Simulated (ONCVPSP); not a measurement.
# Run report: Mo, pseudopotential generation

System: molybdenum (Mo, Z = 42), core [Ar] 3d10, reference valence 4s2 4p6 4d5 5s1, valence charge 14.
Method: ONCV potential, PW91, scalar-relativistic, made with ONCVPSP 4.0.1.

Input file:
```
# ATOM AND REFERENCE CONFIGURATION
# atsym  z   nc   nv     iexc    psfile
  Mo 42.00    6    4  -109134      upf
#
#   n    l    f
    1    0    2.00
    2    0    2.00
    2    1    6.00
    3    0    2.00
    3    1    6.00
    3    2   10.00
    4    0    2.00
    4    1    6.00
    4    2    5.00
    5    0    1.00
#
# PSEUDOPOTENTIAL AND OPTIMIZATION
# lmax
    2
#
#   l,   rc,      ep,       ncon, nbas, qcut
    0    1.85    0.00    4    7    4.90
    1    1.15    0.00    4    9    5.80
    2    2.10    0.00    4    9    8.70
#
# LOCAL POTENTIAL
# lloc, lpopt,  rc(5),   dvloc0
    4    5    0.75    0.00
#
# VANDERBILT-KLEINMAN-BYLANDER PROJECTORs
# l, nproj, debl
    0    2    2.50
    1    1    3.50
    2    1    0.50
#
# MODEL CORE CHARGE
# icmod, fcfact, rcfact
    0    0.00    0.00
#
# LOG DERIVATIVE ANALYSIS
# epsh1, epsh2, depsh
   -4.00    5.00    0.02
#
# OUTPUT GRID
# rlmax, drl
    6.00    0.01
#
# TEST CONFIGURATIONS
# ncnf
    4
# nvcnf
#   n    l    f
    4
    4    0    2.00
    4    1    6.00
    4    2    5.00
    5    0    0.00
#
    4
    4    0    2.00
    4    1    6.00
    4    2    4.00
    5    0    0.00
#
    4
    4    0    2.00
    4    1    6.00
    4    2    3.00
    5    0    0.00
#
    4
    4    0    1.00
    4    1    6.00
    4    2    5.00
    5    0    1.00
#
```

Run as:
```bash
oncvpsp.x < Mo.dat > Mo.out
```

Log (extracts):
```
ONCVPSP  (Optimized Norm-Conservinng Vanderbilt PSeudopotential)
scalar-relativistic version 4.0.1

#   n    l    f        energy (Ha)
    1    0    2.00    -7.2857641E+02
    2    0    2.00    -1.0290287E+02
    2    1    6.00    -9.2002983E+01
    3    0    2.00    -1.7513504E+01
    3    1    6.00    -1.3941297E+01
    3    2   10.00    -8.1263819E+00
    4    0    2.00    -2.3669828E+00
    4    1    6.00    -1.4161908E+00
    4    2    5.00    -1.3967687E-01
    5    0    1.00    -1.5208847E-01

Reference configufation results
  iterations    29
  all-electron total energy (Ha)   -4.04932482D+03

Begin loop to  construct optimized pseudo wave functions
and semi-local pseudopoentials for all angular momenta

Calculating optimized projector #   1

 for l=   0

    Fraction of norm inside rc  0.958352
    Optimizing pswf for qcut=   4.89 a_B^-1,  ecut=  11.96 Ha
    Residual kinetic energy error=  4.31D-04 Ha

    Energy error per electron        Cutoff
         Ha          eV             Ha
         0.01000     0.27211        4.31
         0.00100     0.02721       10.30
         0.00010     0.00272       30.51
         0.00001     0.00027       39.15

Calculating optimized projector #   2

 for l=   0

    Fraction of norm inside rc  0.058765
    Optimizing pswf for qcut=   4.89 a_B^-1,  ecut=  11.96 Ha
    Residual kinetic energy error=  3.90D-04 Ha

    Energy error per electron        Cutoff
         Ha          eV             Ha
         0.01000     0.27211        3.59
         0.00100     0.02721        9.83
         0.00010     0.00272       22.11
         0.00001     0.00027       45.32

Calculating optimized projector #   1

 for l=   1

    Fraction of norm inside rc  0.461780
    Optimizing pswf for qcut=   5.78 a_B^-1,  ecut=  16.73 Ha
    Residual kinetic energy error=  1.25D-02 Ha

    Energy error per electron        Cutoff
         Ha          eV             Ha
         0.01000     0.27211       18.49
         0.00100     0.02721      133.69
         0.00010     0.00272      204.79
         0.00001     0.00027      260.05

Calculating optimized projector #   1

 for l=   2

    Fraction of norm inside rc  0.638102
    Optimizing pswf for qcut=   8.71 a_B^-1,  ecut=  37.92 Ha
    Residual kinetic energy error=  2.30D-09 Ha

    Energy error per electron        Cutoff
         Ha          eV             Ha
         0.01000     0.27211       14.44
         0.00100     0.02721       19.50
         0.00010     0.00272       24.00
         0.00001     0.00027       27.82

Construct Vanderbilt / Kleinmman-Bylander projectors

B matrix Hermiticity error, ll=   0
   1   2    1.8616E-04

  Orthonormal projector coefficients  1.9248E+01  1.7945E+00

Pseudoatom total energy  -68.210128

Diagnostic tests using Vanderbilt-Kleinman-Bylander pseudopotentials
  1 or more projectors used as specified by nproj input data

   l    rcore       rmatch      e in        delta e   norm test  slope test

   0   1.8581646   1.9145825  -2.3669828   0.0000030   1.0002116   1.0002014
   0   1.8581646   1.9145825  -0.1520885   0.0000021   1.0000260   1.0000203

   1   1.1514517   1.1864122  -1.4161908  -0.0000203   1.0000003   1.0000591

   2   2.1068895   2.1708593  -0.1396769  -0.0000004   1.0000000   1.0000040

 Testing for bound ghosts
   n   l    E NL Schr. Eq   E Basis Diag.   E Cutoff

       0                       -3.808224     55.20  WARNING - GHOST(-)
   1   0       -2.366980       -2.366965     55.20
   2   0       -0.152086       -0.105585     55.20

   2   1       -1.416211       -1.412476    227.36

   3   2       -0.139677       -0.137204     77.58

 Testing for highly-localized positive-energy ghosts
       l    <radius>/rc     E Basis Diag.   E Cutoff

       1        0.817804        1.836800    227.36  WARNING - GHOST(+)

Test configuration 0

   n   l     f        eae           eps        diff
   1   0  2.0000 -728.57641319
   2   0  2.0000 -102.90286832
   2   1  6.0000  -92.00298260
   3   0  2.0000  -17.51350390
   3   1  6.0000  -13.94129749
   3   2 10.0000   -8.12638193
   4   0  2.0000   -2.36698277   -2.36697972    3.05D-06
   4   1  6.0000   -1.41619082   -1.41621109   -2.03D-05
   4   2  5.0000   -0.13967687   -0.13967730   -4.31D-07
   5   0  1.0000   -0.15208847   -0.15208633    2.14D-06

    Total energies and differences
      AE_ref= -4.04932482D+03  AE_tst= -4.04932482D+03  dif=  0.00D+00
      PS_ref= -6.82101282D+01  PS_tst= -6.82101282D+01  dif= -4.69D-13
      PSP excitation error=  4.69D-13

Test configuration 1

   n   l     f        eae           eps        diff
   1   0  2.0000 -728.82575491
   2   0  2.0000 -103.14825138
   2   1  6.0000  -92.24862230
   3   0  2.0000  -17.75993104
   3   1  6.0000  -14.18770546
   3   2 10.0000   -8.37247976
   4   0  2.0000   -2.61620664   -2.61708969   -8.83D-04
   4   1  6.0000   -1.66676214   -1.66714343   -3.81D-04
   4   2  5.0000   -0.38483594   -0.38480660    2.93D-05

    Total energies and differences
      AE_ref= -4.04932482D+03  AE_tst= -4.04906964D+03  dif=  2.55D-01
      PS_ref= -6.82101282D+01  PS_tst= -6.79548668D+01  dif=  2.55D-01
      PSP excitation error= -8.01D-05

Test configuration 2

   n   l     f        eae           eps        diff
   1   0  2.0000 -729.26194807
   2   0  2.0000 -103.58885023
   2   1  6.0000  -92.68888418
   3   0  2.0000  -18.19832433
   3   1  6.0000  -14.62609282
   3   2 10.0000   -8.81130377
   4   0  2.0000   -3.04419669   -3.04432886   -1.32D-04
   4   1  6.0000   -2.08825262   -2.08810577    1.47D-04
   4   2  4.0000   -0.76767067   -0.76750203    1.69D-04

    Total energies and differences
      AE_ref= -4.04932482D+03  AE_tst= -4.04849922D+03  dif=  8.26D-01
      PS_ref= -6.82101282D+01  PS_tst= -6.73845284D+01  dif=  8.26D-01
      PSP excitation error=  2.17D-06

Test configuration 3

   n   l     f        eae           eps        diff
   1   0  2.0000 -729.78238726
   2   0  2.0000 -104.11614308
   2   1  6.0000  -93.21573903
   3   0  2.0000  -18.71972003
   3   1  6.0000  -15.14745598
   3   2 10.0000   -9.33351602
   4   0  2.0000   -3.54226878   -3.54143854    8.30D-04
   4   1  6.0000   -2.57616365   -2.57482063    1.34D-03
   4   2  3.0000   -1.21177206   -1.21103668    7.35D-04

    Total energies and differences
      AE_ref= -4.04932482D+03  AE_tst= -4.04751401D+03  dif=  1.81D+00
      PS_ref= -6.82101282D+01  PS_tst= -6.63996849D+01  dif=  1.81D+00
      PSP excitation error=  3.74D-04

Test configuration 4

   n   l     f        eae           eps        diff
   1   0  2.0000 -729.13370703
   2   0  2.0000 -103.43275335
   2   1  6.0000  -92.53466710
   3   0  2.0000  -18.03781172
   3   1  6.0000  -14.46525398
   3   2 10.0000   -8.64899682
   4   0  1.0000   -2.81825555   -2.83421383   -1.60D-02
   4   1  6.0000   -1.85234272   -1.85651958   -4.18D-03
   4   2  5.0000   -0.51389952   -0.51319462    7.05D-04
   5   0  1.0000   -0.41370404   -0.41444156   -7.38D-04

    Total energies and differences
      AE_ref= -4.04932482D+03  AE_tst= -4.04674235D+03  dif=  2.58D+00
      PS_ref= -6.82101282D+01  PS_tst= -6.56187947D+01  dif=  2.59D+00
      PSP excitation error= -8.86D-03
```

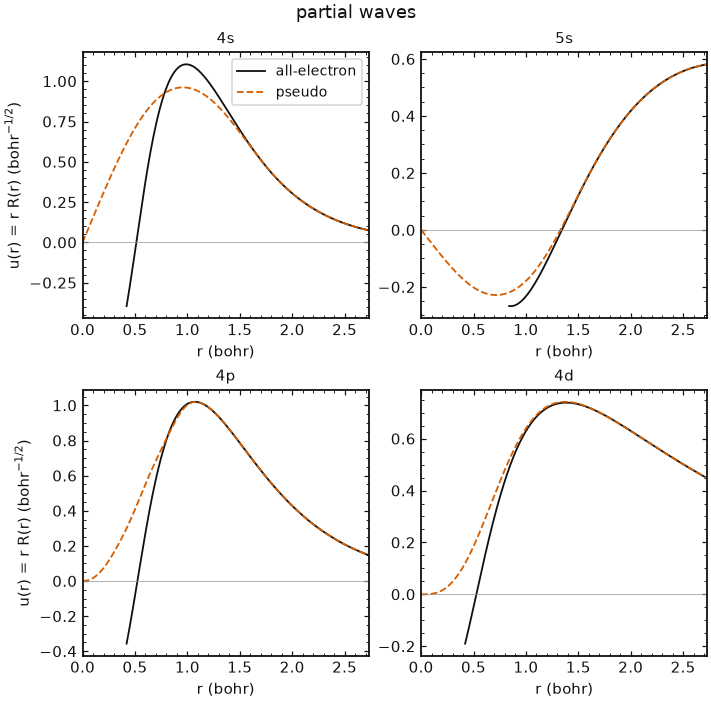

Fig. 1: Pseudo-waves (dashed) against the all-electron radial functions (solid). The innermost oscillations of some all-electron curves aren't drawn. Reference configuration 4s2 4p6 4d5 5s1.

- Matching radii: 4s at 1.85 bohr; 5s at 1.85 bohr; 4p at 1.15 bohr; 4d at 2.10 bohr. The curves merge smoothly, so the plot gives these only roughly.
- Nodes of the pseudo-waves: 4s has no node; 5s has a node at about 1.3 bohr; 4p has no node; 4d has no node. A node in 5s is expected, since a lower shell of the same l is also in the valence and the two must stay orthogonal.
- Cutoffs needed: 134 Ha (loose) and 205 Ha (tight), as the cutoffs at which the residual kinetic energy of the hardest occupied pseudo-wave falls to 1 and 0.1 mHa per electron. The potential isn't sound: its ghost test gives GHOST(-) flagged for s at -103.6 eV; GHOST(+) flagged for p at 50.0 eV.

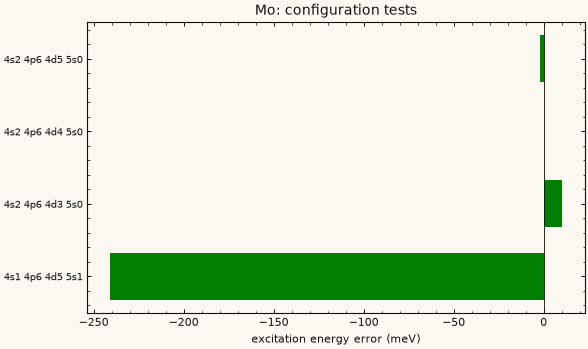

Fig. 2: Errors, all-electron minus pseudo, of the energies of valence configurations relative to the unpolarised reference 4s2 4p6 4d5 5s1.

- Worst configuration: 4s1 4p6 4d5 5s1 (charge +1): the error is -241 meV on an all-electron energy of +70.27 eV relative to the reference, or 0.34 %.
- Errors in meV: 4s2 4p6 4d5 5s0: -2.2; 4s2 4p6 4d4 5s0: +0.1; 4s2 4p6 4d3 5s0: +10; 4s1 4p6 4d5 5s1: -241.
- Configurations within 10 meV and within 50 meV: 2 and 3 of 4.

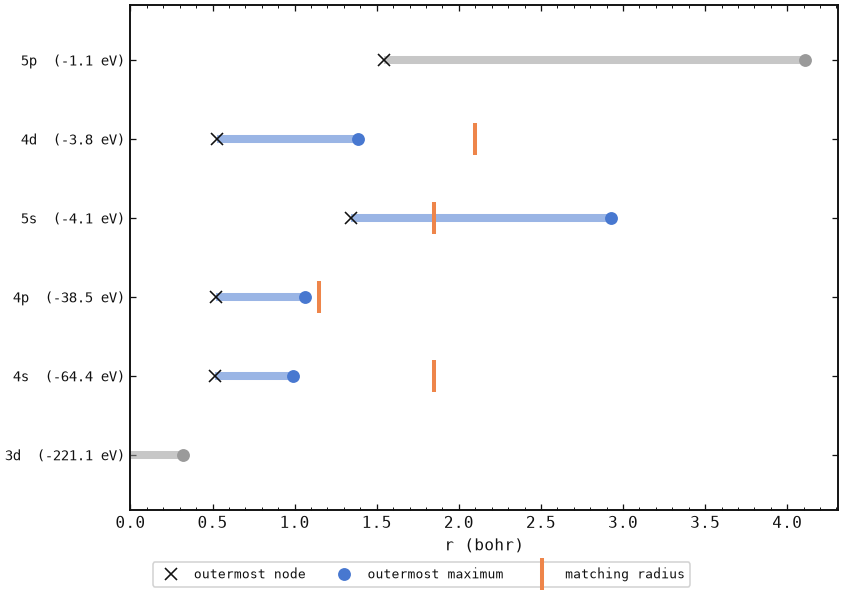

Fig. 3: Outer shells of the all-electron reference atom: each bar runs from the outermost node (or the nucleus) to the outermost maximum of u(r); the tick is the radius chosen for the pseudo-wave. Shells without a tick have no pseudo-wave of their own. Levels, nodes and maxima are from ld1.x, scalar-relativistic.

- Radii against the shells: 4s: 1.85 bohr, outside the maximum; 4p: 1.15 bohr, outside the maximum; 5s: 1.85 bohr, between node and maximum; 4d: 2.10 bohr, outside the maximum.

Results in brief:

- outcome: generated, with a ghost state
- cutoffs needed: 134 Ha and 205 Ha (the cutoffs at which the residual kinetic energy of the hardest occupied pseudo-wave falls to 1 and 0.1 mHa per electron)
- ghost test: GHOST(-) flagged for s at -103.6 eV; GHOST(+) flagged for p at 50.0 eV
- largest excitation error: -241 meV (all-electron minus pseudo) for 4s1 4p6 4d5 5s1, out of 4 test configurations
- range over which the phases arctan(r R′/R) at the test radius agree within 0.05 rad (a looser test near the poles than one of phase shifts): p: up to about 0.7 Ha; d: up to about 1.8 Ha; s: not judged, the stored energies step over a narrow level; f: not judged, local potential alone
- hardware: 1 CPU thread, shared host
- wall time: 3.6 s

Notes:

The potential has a bound ghost state, so it can't be used as it stands. The scattering phases part by more than π/2 and stay apart in p from about 1.9 Ha: a level there is either far displaced or one that only the pseudo-atom has.
